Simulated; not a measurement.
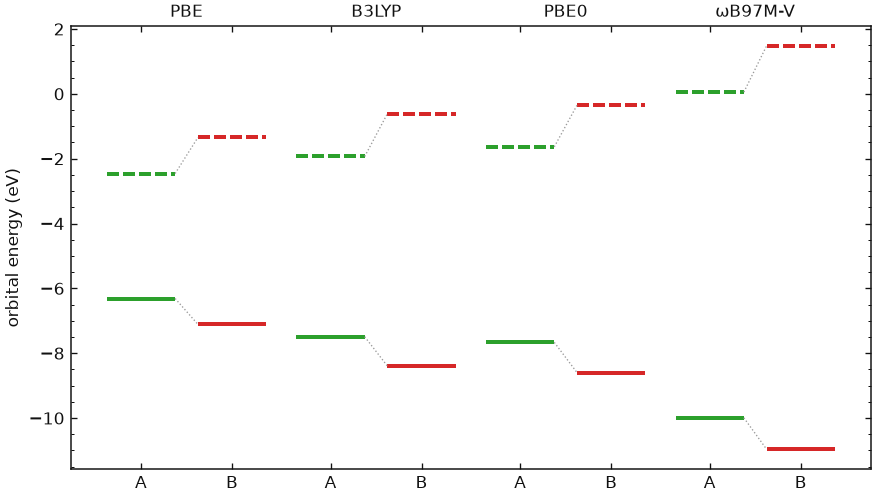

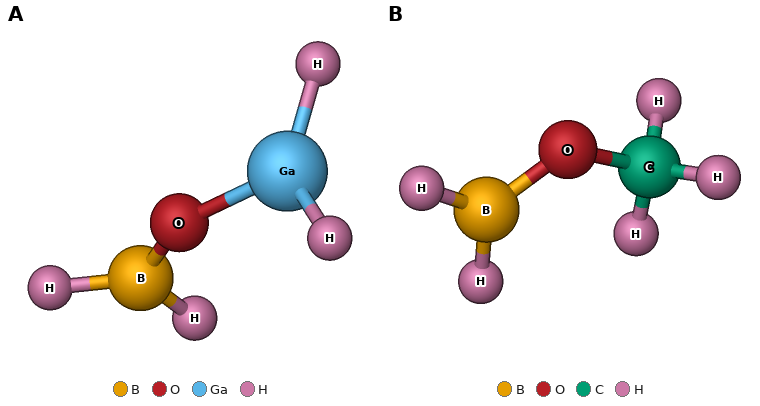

One change: A, GaBH₄O (SMILES B[O][GaH2]), becomes B, CH₅BO (SMILES BOC). GaH₂ on O is replaced by CH₃. HOMO (solid) and LUMO (dashed) computed in def2-TZVPP at PBE0-D4/def2-TZVP geometries, both minima by their frequencies, gas phase. Empty levels above zero depend strongly on the basis.

> What does the change do to HOMO and LUMO?

PBE: the HOMO falls by 0.80 eV, the LUMO rises by 1.11 eV, and the separation goes from 3.86 to 5.76 eV. B3LYP: the HOMO falls by 0.91 eV, the LUMO rises by 1.33 eV, and the separation goes from 5.56 to 7.79 eV. PBE0: the HOMO falls by 0.93 eV, the LUMO rises by 1.29 eV, and the separation goes from 6.03 to 8.25 eV. ωB97M-V: the HOMO falls by 0.97 eV, the LUMO rises by 1.43 eV, and the separation goes from 10.05 to 12.45 eV.

> Do the functionals agree on the effect?

They agree on the direction for both levels; the HOMO shift lies between −0.97 and −0.80 eV and the LUMO shift between 1.11 and 1.43 eV, while the separations themselves differ by up to 6.7 eV between functionals.
